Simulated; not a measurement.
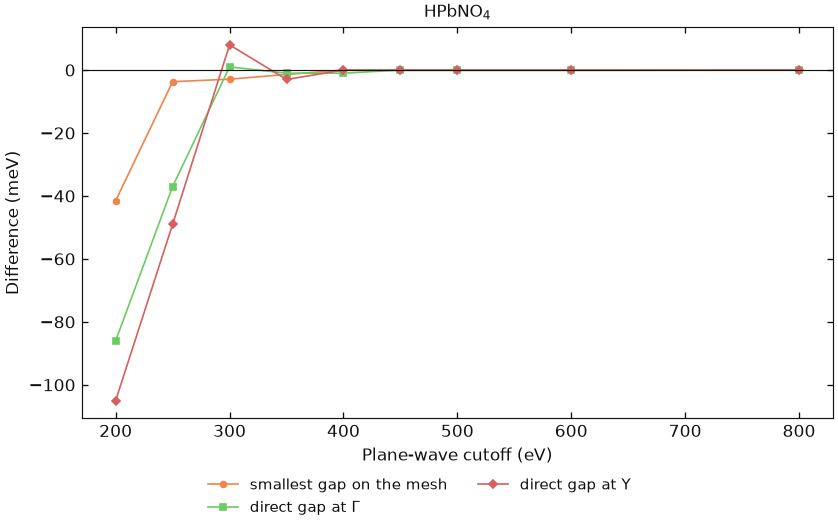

Gaps of HPbNO$_{4}$, space group P1, 7 atoms in the cell (a = 3.86 Å, b = 4.34 Å, c = 5.98 Å, α = 81.87°, β = 83.26°, γ = 87.68°) as the plane-wave cutoff is raised, all else fixed. The plot shows differences from the last run. In reduced coordinates of the cell that was run, Y is (0, 0.5, 0). Method: PBE, built-in PAW, no spin polarisation, no spin-orbit coupling, 5×4×3 k mesh, Fermi-Dirac smearing of 0.05 eV.

How well are these gaps converged with the plane-wave cutoff?

The smallest gap on the mesh starts −42 meV from the last run and stays within 10 meV of it from 250 eV on. The direct gap at Γ starts −86 meV from the last run and stays within 10 meV of it from 300 eV on. The direct gap at Y starts −105 meV from the last run and stays within 10 meV of it from 300 eV on.

| plane-wave cutoff | smallest gap on the mesh (eV) | direct gap at Γ (eV) | direct gap at Y (eV) |
| --- | --- | --- | --- |
| 200 eV | 0.519 | 1.743 | 1.884 |
| 250 eV | 0.556 | 1.792 | 1.940 |
| 300 eV | 0.557 | 1.830 | 1.997 |
| 350 eV | 0.559 | 1.828 | 1.986 |
| 400 eV | 0.560 | 1.828 | 1.989 |
| 450 eV | 0.560 | 1.829 | 1.989 |
| 500 eV | 0.560 | 1.829 | 1.989 |
| 600 eV | 0.560 | 1.829 | 1.989 |
| 800 eV | 0.560 | 1.829 | 1.989 |

Spin-orbit coupling is left out, which matters for Pb. The cell was built by a generator and needn't be a form met in nature.

Time and hardware: 9 timed runs behind this needed 0.46 to 1.6 s of wall time each (median 0.71 s), on 8 threads of AMD EPYC 9R45 (Zen 5). Launch command: `dft run input.yaml --threads 8 --pin off --max-ram 20480MiB --backend cpu --events-out ev --progress --plain --runs-dir out`. The hosts were shared, and the program was a development build.
